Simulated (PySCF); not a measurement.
# C$_{8}$H$_{20}$O$_{2}$Si (SiEt2(OEt)2): what the fields show

```yaml
atoms:
  - { symbol: Si, position_ang: [0.1898, -0.0707, 0.2532] }
  - { symbol: C, position_ang: [0.2603, 0.1289, 2.1135] }
  - { symbol: C, position_ang: [0.2375, 1.5719, 2.6147] }
  - { symbol: H, position_ang: [1.1479, -0.4056, 2.4966] }
  - { symbol: H, position_ang: [-0.6122, -0.4222, 2.5075] }
  - { symbol: H, position_ang: [0.2047, 1.6202, 3.7146] }
  - { symbol: H, position_ang: [1.1266, 2.1343, 2.2900] }
  - { symbol: H, position_ang: [-0.6413, 2.1061, 2.2237] }
  - { symbol: C, position_ang: [1.8409, 0.1109, -0.6225] }
  - { symbol: C, position_ang: [2.5091, 1.4743, -0.4581] }
  - { symbol: H, position_ang: [1.6632, -0.1067, -1.6910] }
  - { symbol: H, position_ang: [2.5126, -0.6931, -0.2710] }
  - { symbol: H, position_ang: [3.4383, 1.5528, -1.0444] }
  - { symbol: H, position_ang: [1.8422, 2.2888, -0.7819] }
  - { symbol: H, position_ang: [2.7713, 1.6738, 0.5928] }
  - { symbol: O, position_ang: [-0.8839, 1.0767, -0.2853] }
  - { symbol: C, position_ang: [-1.3316, 1.1932, -1.6138] }
  - { symbol: C, position_ang: [-2.4554, 2.2007, -1.6802] }
  - { symbol: H, position_ang: [-0.4997, 1.5135, -2.2720] }
  - { symbol: H, position_ang: [-1.6762, 0.2112, -1.9869] }
  - { symbol: H, position_ang: [-2.8174, 2.3165, -2.7131] }
  - { symbol: H, position_ang: [-3.2966, 1.8777, -1.0487] }
  - { symbol: H, position_ang: [-2.1148, 3.1822, -1.3174] }
  - { symbol: O, position_ang: [-0.4762, -1.5449, -0.1636] }
  - { symbol: C, position_ang: [0.0526, -2.8142, 0.1105] }
  - { symbol: C, position_ang: [-0.9178, -3.8762, -0.3522] }
  - { symbol: H, position_ang: [1.0273, -2.9494, -0.3993] }
  - { symbol: H, position_ang: [0.2451, -2.9314, 1.1956] }
  - { symbol: H, position_ang: [-0.5269, -4.8845, -0.1475] }
  - { symbol: H, position_ang: [-1.8829, -3.7618, 0.1635] }
  - { symbol: H, position_ang: [-1.0979, -3.7835, -1.4338] }
```

Geometry: PBE0-D3(BJ)/def2-SVP.

Level of theory: B3LYP/def2-SVPD, SCF density, gas phase in PySCF 2.14.0.

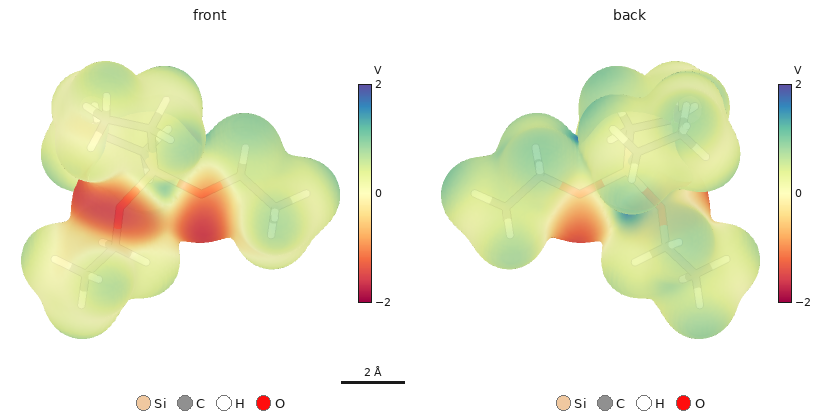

Figure 1. The electrostatic potential painted on the density surface at 0.004 e/bohr³, seen from the front and from behind; the colour scale runs from red (negative) to blue (positive).

**Describe the electrostatic potential map.**

The most negative region (about −1.5 V) lies over O16 and O24, the most positive (about +1.5 V) over Si1.

**How polar is the molecule by this calculation?**

Its dipole moment is 1.39 D.

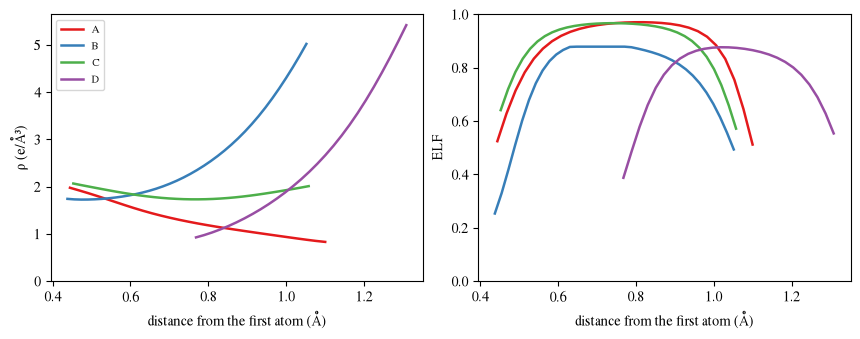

Figure 2. Electron density and electron localisation function along straight lines between neighbouring atoms. The curves leave out the atomic cores.

**Which curve belongs to which contact (C–C, C–O, C–Si and Si–O)? The first atom named is at distance zero.**

Curve A: C–Si (1.87 Å): ρ at the midpoint is about 1 e/Å³; the ELF peaks at about 1 between the atoms; a covalent bond. Curve B: C–O (1.40 Å): the density is about 2.1 e/Å³ at the midpoint, with its minimum of 1.7 e/Å³ about 0.5 Å from C; the ELF peaks at about 0.90 between the atoms; a shared but strongly polarised pair. Curve C: C–C (1.51 Å): the density is about 1.7 e/Å³ at the midpoint; the ELF peaks at about 0.95 between the atoms; a covalent bond. Curve D: Si–O (1.66 Å): the density is about 1.1 e/Å³ at the midpoint; the ELF peaks at about 0.90 between the atoms; a shared but strongly polarised pair.

Cost: the TDDFT B3LYP/def2-SVPD run behind this (31 atoms in its input) took 3.3 min of wall time on 2 threads of AMD EPYC 7R43, with a peak memory of 2.3 GiB. The host was shared, so the time is rough.
